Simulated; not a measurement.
Molecular dynamics, with input and output: AlSiH₄SO (charge +1) (part 1 of 3)

- system: AlSiH₄SO, charge +1, SMILES [SiH2+][O][AlH][SH]
- method: RKS revPBE-D4/def2-SVP

It belongs to a series of runs on one base structure; here: dynamics from the last frame of an earlier run. Figures and captions count atoms from 1; the log counts them from 0 in places.

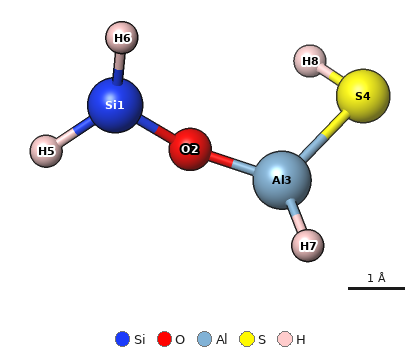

Figure 1. The structure as given in the input (ball-and-stick view, seen at a tilt; atoms are numbered from 1 in the order of the input). Sticks mark near contacts.

## Input
```yaml
crystal:
  periodic: [false, false, false]
  atoms:
    - { symbol: Si, position_ang: [-0.519938, 0.3354, 1.770949] }
    - { symbol: O, position_ang: [-0.421275, 0.376421, 0.124581] }
    - { symbol: Al, position_ang: [-0.308583, -0.238717, -1.501509] }
    - { symbol: S, position_ang: [1.854614, -0.686861, -2.142537] }
    - { symbol: H, position_ang: [-1.3732, 1.536027, 2.240808] }
    - { symbol: H, position_ang: [0.014785, -0.842556, 2.540876] }
    - { symbol: H, position_ang: [-1.564589, -0.823421, -2.242499] }
    - { symbol: H, position_ang: [2.442127, 0.204409, -1.246317] }
total_charge: 1
basis:
  gaussian: { orbitals: def2-SVP }
hamiltonian:
  xc: revpbe
  dispersion: d4
md:
  timestep: 1.0
  n_steps: 166
  ensemble: nvt_nose_hoover
  temperature: 200.0
  initial_velocities: maxwell_boltzmann
  seed: 419501
  nose_hoover: { tau: 50.0, chain_length: 3 }
```

Machine: 2 threads of Arm Neoverse N1, 16 GiB of memory available, shared host.

Command:
```bash
dft run input.yaml --threads 2 --pin off --max-ram 3072MiB --backend cpu --events-out ev --progress --plain --runs-dir out
```

## Output
```
Engine: dft, aarch64-unknown-linux-gnu
Functional definition: revPBE
  parameter kappa = 1.245
  parameter beta = 0.06672455060314922
  exchange = pbe_x(kappa = kappa, mu = beta*pi^2/3)
  correlation = pbe_c(beta = beta)
969 factors; their error is unknown
mean field evaluation 1: about -27385.8910 eV, gradient 8.8e1 eV
mean field evaluation 2: about -27214.4312 eV, gradient 2.1e2 eV
mean field evaluation 4: about -27399.7472 eV, gradient 2.2e1 eV
mean field evaluation 8: about -27401.4781 eV, gradient 1.9e0 eV
mean field evaluation 16: about -27401.4272 eV, gradient 1.9e-3 eV
mean field -27401.42723543 eV, -1006.9838775475 hartree, gradient 1.9e-5 eV, S^2 0.000000; 1 other end points of the search recorded, 0 dependent functions left out
the calculation of the forces begins
reference -27401.42728539 eV, -1006.9838793836 hartree; 27, 27 occupied and 61, 61 virtual orbitals, 969 factors
md step     0: t =     0.00 fs  T =   200.0 K  F+E_penalty+E_count = -27401.83944776 eV  E_kin = 0.155112 eV  conserved = -27401.68433576 eV  (44 SCF iters)
these checks for a lower state are left out or cut short: starts, cluster_reference, orbital_swaps, neighbouring_geometries, increment
969 factors; their error is unknown
mean field evaluation 32: about -27401.4671 eV, gradient 2.4e-5 eV
mean field -27401.46708750 eV, -1006.9853420843 hartree, gradient 2.4e-5 eV, S^2 0.000000; 0 other end points of the search recorded, 0 dependent functions left out
the calculation of the forces begins
reference -27401.46713748 eV, -1006.9853439208 hartree; 27, 27 occupied and 61, 61 virtual orbitals, 969 factors
md step     1: t =     1.00 fs  T =   251.0 K  F+E_penalty+E_count = -27401.87933596 eV  E_kin = 0.194677 eV  conserved = -27401.68465369 eV  (29 SCF iters, 3 dispersion substeps)
[... from here on the SCF iterations and repeated set-up lines of each step are left out, up to the last step ...]
md step     2: t =     2.00 fs  T =   307.5 K  F+E_penalty+E_count = -27401.92350662 eV  E_kin = 0.238491 eV  conserved = -27401.68495830 eV  (29 SCF iters, 3 dispersion substeps)
md step     3: t =     3.00 fs  T =   363.1 K  F+E_penalty+E_count = -27401.96711112 eV  E_kin = 0.281568 eV  conserved = -27401.68531051 eV  (29 SCF iters, 3 dispersion substeps)
md step     4: t =     4.00 fs  T =   410.3 K  F+E_penalty+E_count = -27402.00460485 eV  E_kin = 0.318225 eV  conserved = -27401.68575082 eV  (29 SCF iters, 3 dispersion substeps)
md step     5: t =     5.00 fs  T =   441.4 K  F+E_penalty+E_count = -27402.02969137 eV  E_kin = 0.342329 eV  conserved = -27401.68602159 eV  (28 SCF iters, 3 dispersion substeps)
md step     6: t =     6.00 fs  T =   452.2 K  F+E_penalty+E_count = -27402.03901430 eV  E_kin = 0.350723 eV  conserved = -27401.68587148 eV  (28 SCF iters, 3 dispersion substeps)
md step     7: t =     7.00 fs  T =   445.8 K  F+E_penalty+E_count = -27402.03517914 eV  E_kin = 0.345730 eV  conserved = -27401.68559588 eV  (28 SCF iters, 3 dispersion substeps)
md step     8: t =     8.00 fs  T =   427.1 K  F+E_penalty+E_count = -27402.02246794 eV  E_kin = 0.331261 eV  conserved = -27401.68562713 eV  (27 SCF iters, 3 dispersion substeps)
md step     9: t =     9.00 fs  T =   397.0 K  F+E_penalty+E_count = -27402.00110122 eV  E_kin = 0.307863 eV  conserved = -27401.68573465 eV  (28 SCF iters, 3 dispersion substeps)
md step    10: t =    10.00 fs  T =   355.3 K  F+E_penalty+E_count = -27401.97043957 eV  E_kin = 0.275593 eV  conserved = -27401.68535392 eV  (28 SCF iters, 3 dispersion substeps)
md step    11: t =    11.00 fs  T =   310.6 K  F+E_penalty+E_count = -27401.93676326 eV  E_kin = 0.240893 eV  conserved = -27401.68445040 eV  (28 SCF iters, 3 dispersion substeps)
md step    12: t =    12.00 fs  T =   279.8 K  F+E_penalty+E_count = -27401.91382615 eV  E_kin = 0.217009 eV  conserved = -27401.68357846 eV  (29 SCF iters, 3 dispersion substeps)
md step    13: t =    13.00 fs  T =   279.1 K  F+E_penalty+E_count = -27401.91483768 eV  E_kin = 0.216478 eV  conserved = -27401.68331898 eV  (28 SCF iters, 3 dispersion substeps)
md step    14: t =    14.00 fs  T =   313.1 K  F+E_penalty+E_count = -27401.94369715 eV  E_kin = 0.242796 eV  conserved = -27401.68386534 eV  (29 SCF iters, 3 dispersion substeps)
md step    15: t =    15.00 fs  T =   370.8 K  F+E_penalty+E_count = -27401.99197599 eV  E_kin = 0.287548 eV  conserved = -27401.68495391 eV  (28 SCF iters, 3 dispersion substeps)
md step    16: t =    16.00 fs  T =   431.1 K  F+E_penalty+E_count = -27402.04293430 eV  E_kin = 0.334326 eV  conserved = -27401.68605004 eV  (28 SCF iters, 3 dispersion substeps)
md step    17: t =    17.00 fs  T =   472.9 K  F+E_penalty+E_count = -27402.07979306 eV  E_kin = 0.366770 eV  conserved = -27401.68665358 eV  (28 SCF iters, 3 dispersion substeps)
md step    18: t =    18.00 fs  T =   484.9 K  F+E_penalty+E_count = -27402.09347990 eV  E_kin = 0.376085 eV  conserved = -27401.68657454 eV  (28 SCF iters, 3 dispersion substeps)
md step    19: t =    19.00 fs  T =   469.3 K  F+E_penalty+E_count = -27402.08563897 eV  E_kin = 0.363965 eV  conserved = -27401.68598999 eV  (28 SCF iters, 3 dispersion substeps)
md step    20: t =    20.00 fs  T =   438.2 K  F+E_penalty+E_count = -27402.06583727 eV  E_kin = 0.339816 eV  conserved = -27401.68532128 eV  (27 SCF iters, 3 dispersion substeps)
md step    21: t =    21.00 fs  T =   405.0 K  F+E_penalty+E_count = -27402.04480032 eV  E_kin = 0.314079 eV  conserved = -27401.68503800 eV  (27 SCF iters, 3 dispersion substeps)
md step    22: t =    22.00 fs  T =   375.6 K  F+E_penalty+E_count = -27402.02719652 eV  E_kin = 0.291322 eV  conserved = -27401.68531774 eV  (28 SCF iters, 3 dispersion substeps)
md step    23: t =    23.00 fs  T =   345.8 K  F+E_penalty+E_count = -27402.00925111 eV  E_kin = 0.268191 eV  conserved = -27401.68579619 eV  (28 SCF iters, 3 dispersion substeps)
md step    24: t =    24.00 fs  T =   307.8 K  F+E_penalty+E_count = -27401.98430830 eV  E_kin = 0.238742 eV  conserved = -27401.68588982 eV  (27 SCF iters, 3 dispersion substeps)
md step    25: t =    25.00 fs  T =   260.9 K  F+E_penalty+E_count = -27401.95133477 eV  E_kin = 0.202314 eV  conserved = -27401.68541302 eV  (28 SCF iters, 3 dispersion substeps)
md step    26: t =    26.00 fs  T =   214.1 K  F+E_penalty+E_count = -27401.91768183 eV  E_kin = 0.166055 eV  conserved = -27401.68469633 eV  (29 SCF iters, 3 dispersion substeps)
md step    27: t =    27.00 fs  T =   181.0 K  F+E_penalty+E_count = -27401.89426775 eV  E_kin = 0.140363 eV  conserved = -27401.68420672 eV  (28 SCF iters, 3 dispersion substeps)
md step    28: t =    28.00 fs  T =   170.5 K  F+E_penalty+E_count = -27401.88857495 eV  E_kin = 0.132246 eV  conserved = -27401.68418613 eV  (28 SCF iters, 3 dispersion substeps)
md step    29: t =    29.00 fs  T =   182.9 K  F+E_penalty+E_count = -27401.90099387 eV  E_kin = 0.141874 eV  conserved = -27401.68454397 eV  (28 SCF iters, 3 dispersion substeps)
md step    30: t =    30.00 fs  T =   211.5 K  F+E_penalty+E_count = -27401.92624123 eV  E_kin = 0.163993 eV  conserved = -27401.68498300 eV  (28 SCF iters, 3 dispersion substeps)
md step    31: t =    31.00 fs  T =   247.8 K  F+E_penalty+E_count = -27401.95782452 eV  E_kin = 0.192155 eV  conserved = -27401.68528536 eV  (27 SCF iters, 3 dispersion substeps)
md step    32: t =    32.00 fs  T =   285.8 K  F+E_penalty+E_count = -27401.99120431 eV  E_kin = 0.221647 eV  conserved = -27401.68553798 eV  (28 SCF iters, 3 dispersion substeps)
md step    33: t =    33.00 fs  T =   320.5 K  F+E_penalty+E_count = -27402.02265981 eV  E_kin = 0.248531 eV  conserved = -27401.68593526 eV  (27 SCF iters, 3 dispersion substeps)
md step    34: t =    34.00 fs  T =   345.2 K  F+E_penalty+E_count = -27402.04688011 eV  E_kin = 0.267704 eV  conserved = -27401.68632567 eV  (27 SCF iters, 3 dispersion substeps)
md step    35: t =    35.00 fs  T =   354.7 K  F+E_penalty+E_count = -27402.05924211 eV  E_kin = 0.275075 eV  conserved = -27401.68632094 eV  (27 SCF iters, 3 dispersion substeps)
md step    36: t =    36.00 fs  T =   350.6 K  F+E_penalty+E_count = -27402.06084252 eV  E_kin = 0.271885 eV  conserved = -27401.68597638 eV  (27 SCF iters, 3 dispersion substeps)
md step    37: t =    37.00 fs  T =   339.8 K  F+E_penalty+E_count = -27402.05740020 eV  E_kin = 0.263505 eV  conserved = -27401.68579949 eV  (29 SCF iters, 3 dispersion substeps)
md step    38: t =    38.00 fs  T =   326.5 K  F+E_penalty+E_count = -27402.05225140 eV  E_kin = 0.253185 eV  conserved = -27401.68596692 eV  (29 SCF iters, 3 dispersion substeps)
md step    39: t =    39.00 fs  T =   309.2 K  F+E_penalty+E_count = -27402.04383426 eV  E_kin = 0.239796 eV  conserved = -27401.68612402 eV  (27 SCF iters, 3 dispersion substeps)
md step    40: t =    40.00 fs  T =   286.3 K  F+E_penalty+E_count = -27402.03046775 eV  E_kin = 0.222049 eV  conserved = -27401.68597647 eV  (28 SCF iters, 3 dispersion substeps)
md step    41: t =    41.00 fs  T =   261.0 K  F+E_penalty+E_count = -27402.01464116 eV  E_kin = 0.202448 eV  conserved = -27401.68560113 eV  (27 SCF iters, 3 dispersion substeps)
md step    42: t =    42.00 fs  T =   240.6 K  F+E_penalty+E_count = -27402.00217317 eV  E_kin = 0.186582 eV  conserved = -27401.68522922 eV  (30 SCF iters, 3 dispersion substeps)
md step    43: t =    43.00 fs  T =   232.1 K  F+E_penalty+E_count = -27401.99891302 eV  E_kin = 0.180045 eV  conserved = -27401.68500631 eV  (28 SCF iters, 3 dispersion substeps)
md step    44: t =    44.00 fs  T =   240.0 K  F+E_penalty+E_count = -27402.00843604 eV  E_kin = 0.186148 eV  conserved = -27401.68499117 eV  (28 SCF iters, 3 dispersion substeps)
md step    45: t =    45.00 fs  T =   264.1 K  F+E_penalty+E_count = -27402.03096338 eV  E_kin = 0.204812 eV  conserved = -27401.68525034 eV  (27 SCF iters, 3 dispersion substeps)
md step    46: t =    46.00 fs  T =   298.8 K  F+E_penalty+E_count = -27402.06242204 eV  E_kin = 0.231753 eV  conserved = -27401.68579843 eV  (27 SCF iters, 3 dispersion substeps)
md step    47: t =    47.00 fs  T =   333.7 K  F+E_penalty+E_count = -27402.09453648 eV  E_kin = 0.258793 eV  conserved = -27401.68644587 eV  (28 SCF iters, 3 dispersion substeps)
md step    48: t =    48.00 fs  T =   357.1 K  F+E_penalty+E_count = -27402.11793642 eV  E_kin = 0.276975 eV  conserved = -27401.68683536 eV  (27 SCF iters, 3 dispersion substeps)
md step    49: t =    49.00 fs  T =   363.1 K  F+E_penalty+E_count = -27402.12750097 eV  E_kin = 0.281615 eV  conserved = -27401.68671651 eV  (28 SCF iters, 3 dispersion substeps)
md step    50: t =    50.00 fs  T =   355.0 K  F+E_penalty+E_count = -27402.12577211 eV  E_kin = 0.275331 eV  conserved = -27401.68623450 eV  (28 SCF iters, 3 dispersion substeps)
md step    51: t =    51.00 fs  T =   342.3 K  F+E_penalty+E_count = -27402.12042894 eV  E_kin = 0.265450 eV  conserved = -27401.68588530 eV  (44 SCF iters, 3 dispersion substeps)
md step    52: t =    52.00 fs  T =   331.6 K  F+E_penalty+E_count = -27402.11699494 eV  E_kin = 0.257209 eV  conserved = -27401.68599339 eV  (28 SCF iters, 3 dispersion substeps)
md step    53: t =    53.00 fs  T =   321.8 K  F+E_penalty+E_count = -27402.11424321 eV  E_kin = 0.249587 eV  conserved = -27401.68634577 eV  (27 SCF iters, 3 dispersion substeps)
md step    54: t =    54.00 fs  T =   307.0 K  F+E_penalty+E_count = -27402.10720198 eV  E_kin = 0.238072 eV  conserved = -27401.68652385 eV  (29 SCF iters, 3 dispersion substeps)
md step    55: t =    55.00 fs  T =   284.1 K  F+E_penalty+E_count = -27402.09327455 eV  E_kin = 0.220342 eV  conserved = -27401.68635255 eV  (29 SCF iters, 3 dispersion substeps)
md step    56: t =    56.00 fs  T =   256.6 K  F+E_penalty+E_count = -27402.07510258 eV  E_kin = 0.199043 eV  conserved = -27401.68592508 eV  (29 SCF iters, 3 dispersion substeps)
md step    57: t =    57.00 fs  T =   232.8 K  F+E_penalty+E_count = -27402.05929148 eV  E_kin = 0.180559 eV  conserved = -27401.68547196 eV  (29 SCF iters, 3 dispersion substeps)
md step    58: t =    58.00 fs  T =   221.0 K  F+E_penalty+E_count = -27402.05276387 eV  E_kin = 0.171421 eV  conserved = -27401.68528430 eV  (29 SCF iters, 3 dispersion substeps)
md step    59: t =    59.00 fs  T =   224.5 K  F+E_penalty+E_count = -27402.05833857 eV  E_kin = 0.174104 eV  conserved = -27401.68553364 eV  (29 SCF iters, 3 dispersion substeps)
md step    60: t =    60.00 fs  T =   238.4 K  F+E_penalty+E_count = -27402.07229875 eV  E_kin = 0.184863 eV  conserved = -27401.68609288 eV  (30 SCF iters, 3 dispersion substeps)
md step    61: t =    61.00 fs  T =   252.4 K  F+E_penalty+E_count = -27402.08641194 eV  E_kin = 0.195742 eV  conserved = -27401.68662217 eV  (29 SCF iters, 3 dispersion substeps)
md step    62: t =    62.00 fs  T =   257.2 K  F+E_penalty+E_count = -27402.09307313 eV  E_kin = 0.199469 eV  conserved = -27401.68683280 eV  (28 SCF iters, 3 dispersion substeps)
md step    63: t =    63.00 fs  T =   249.8 K  F+E_penalty+E_count = -27402.08976291 eV  E_kin = 0.193740 eV  conserved = -27401.68662135 eV  (28 SCF iters, 3 dispersion substeps)
md step    64: t =    64.00 fs  T =   235.4 K  F+E_penalty+E_count = -27402.08054221 eV  E_kin = 0.182587 eV  conserved = -27401.68611289 eV  (27 SCF iters, 3 dispersion substeps)
md step    65: t =    65.00 fs  T =   224.2 K  F+E_penalty+E_count = -27402.07368541 eV  E_kin = 0.173885 eV  conserved = -27401.68572625 eV  (28 SCF iters, 3 dispersion substeps)
md step    66: t =    66.00 fs  T =   223.1 K  F+E_penalty+E_count = -27402.07512589 eV  E_kin = 0.173036 eV  conserved = -27401.68592341 eV  (28 SCF iters, 3 dispersion substeps)
md step    67: t =    67.00 fs  T =   228.4 K  F+E_penalty+E_count = -27402.08197249 eV  E_kin = 0.177156 eV  conserved = -27401.68661478 eV  (28 SCF iters, 3 dispersion substeps)
md step    68: t =    68.00 fs  T =   228.2 K  F+E_penalty+E_count = -27402.08423099 eV  E_kin = 0.176950 eV  conserved = -27401.68709430 eV  (28 SCF iters, 3 dispersion substeps)
md step    69: t =    69.00 fs  T =   214.3 K  F+E_penalty+E_count = -27402.07507879 eV  E_kin = 0.166217 eV  conserved = -27401.68681660 eV  (28 SCF iters, 3 dispersion substeps)
md step    70: t =    70.00 fs  T =   192.2 K  F+E_penalty+E_count = -27402.05876073 eV  E_kin = 0.149091 eV  conserved = -27401.68598122 eV  (28 SCF iters, 3 dispersion substeps)
md step    71: t =    71.00 fs  T =   177.1 K  F+E_penalty+E_count = -27402.04775657 eV  E_kin = 0.137382 eV  conserved = -27401.68526032 eV  (28 SCF iters, 3 dispersion substeps)
md step    72: t =    72.00 fs  T =   182.3 K  F+E_penalty+E_count = -27402.05295630 eV  E_kin = 0.141393 eV  conserved = -27401.68513137 eV  (27 SCF iters, 3 dispersion substeps)
md step    73: t =    73.00 fs  T =   210.3 K  F+E_penalty+E_count = -27402.07648465 eV  E_kin = 0.163120 eV  conserved = -27401.68556006 eV  (28 SCF iters, 3 dispersion substeps)
md step    74: t =    74.00 fs  T =   253.2 K  F+E_penalty+E_count = -27402.11196017 eV  E_kin = 0.196367 eV  conserved = -27401.68622461 eV  (27 SCF iters, 3 dispersion substeps)
md step    75: t =    75.00 fs  T =   298.1 K  F+E_penalty+E_count = -27402.14922612 eV  E_kin = 0.231173 eV  conserved = -27401.68684939 eV  (27 SCF iters, 3 dispersion substeps)
md step    76: t =    76.00 fs  T =   332.8 K  F+E_penalty+E_count = -27402.17871786 eV  E_kin = 0.258115 eV  conserved = -27401.68728541 eV  (27 SCF iters, 3 dispersion substeps)
md step    77: t =    77.00 fs  T =   349.4 K  F+E_penalty+E_count = -27402.19401678 eV  E_kin = 0.270945 eV  conserved = -27401.68741620 eV  (27 SCF iters, 3 dispersion substeps)
md step    78: t =    78.00 fs  T =   346.2 K  F+E_penalty+E_count = -27402.19371408 eV  E_kin = 0.268463 eV  conserved = -27401.68714103 eV  (27 SCF iters, 3 dispersion substeps)
md step    79: t =    79.00 fs  T =   329.4 K  F+E_penalty+E_count = -27402.18262482 eV  E_kin = 0.255503 eV  conserved = -27401.68656161 eV  (28 SCF iters, 3 dispersion substeps)
md step    80: t =    80.00 fs  T =   310.4 K  F+E_penalty+E_count = -27402.16975196 eV  E_kin = 0.240708 eV  conserved = -27401.68611509 eV  (28 SCF iters, 3 dispersion substeps)
md step    81: t =    81.00 fs  T =   297.0 K  F+E_penalty+E_count = -27402.16171771 eV  E_kin = 0.230307 eV  conserved = -27401.68620406 eV  (28 SCF iters, 3 dispersion substeps)
md step    82: t =    82.00 fs  T =   287.6 K  F+E_penalty+E_count = -27402.15716325 eV  E_kin = 0.223077 eV  conserved = -27401.68666932 eV  (27 SCF iters, 3 dispersion substeps)
md step    83: t =    83.00 fs  T =   274.1 K  F+E_penalty+E_count = -27402.14913520 eV  E_kin = 0.212602 eV  conserved = -27401.68698335 eV  (29 SCF iters, 3 dispersion substeps)
md step    84: t =    84.00 fs  T =   250.5 K  F+E_penalty+E_count = -27402.13271089 eV  E_kin = 0.194290 eV  conserved = -27401.68687938 eV  (27 SCF iters, 3 dispersion substeps)
md step    85: t =    85.00 fs  T =   218.5 K  F+E_penalty+E_count = -27402.10921557 eV  E_kin = 0.169439 eV  conserved = -27401.68647052 eV  (27 SCF iters, 3 dispersion substeps)
md step    86: t =    86.00 fs  T =   185.8 K  F+E_penalty+E_count = -27402.08487790 eV  E_kin = 0.144112 eV  conserved = -27401.68596968 eV  (28 SCF iters, 3 dispersion substeps)
md step    87: t =    87.00 fs  T =   162.4 K  F+E_penalty+E_count = -27402.06753201 eV  E_kin = 0.125927 eV  conserved = -27401.68556671 eV  (27 SCF iters, 3 dispersion substeps)
md step    88: t =    88.00 fs  T =   155.9 K  F+E_penalty+E_count = -27402.06347796 eV  E_kin = 0.120918 eV  conserved = -27401.68543420 eV  (28 SCF iters, 3 dispersion substeps)
md step    89: t =    89.00 fs  T =   168.7 K  F+E_penalty+E_count = -27402.07473388 eV  E_kin = 0.130868 eV  conserved = -27401.68567938 eV  (27 SCF iters, 3 dispersion substeps)
md step    90: t =    90.00 fs  T =   195.8 K  F+E_penalty+E_count = -27402.09744422 eV  E_kin = 0.151850 eV  conserved = -27401.68626238 eV  (27 SCF iters, 3 dispersion substeps)
```

Run time: the revPBE-D4/def2-SVP dynamics run behind this (8 atoms in its input) took 6 min (wall time) on 2 threads of Arm Neoverse N1. The machine was shared with other jobs. The program was a development build.
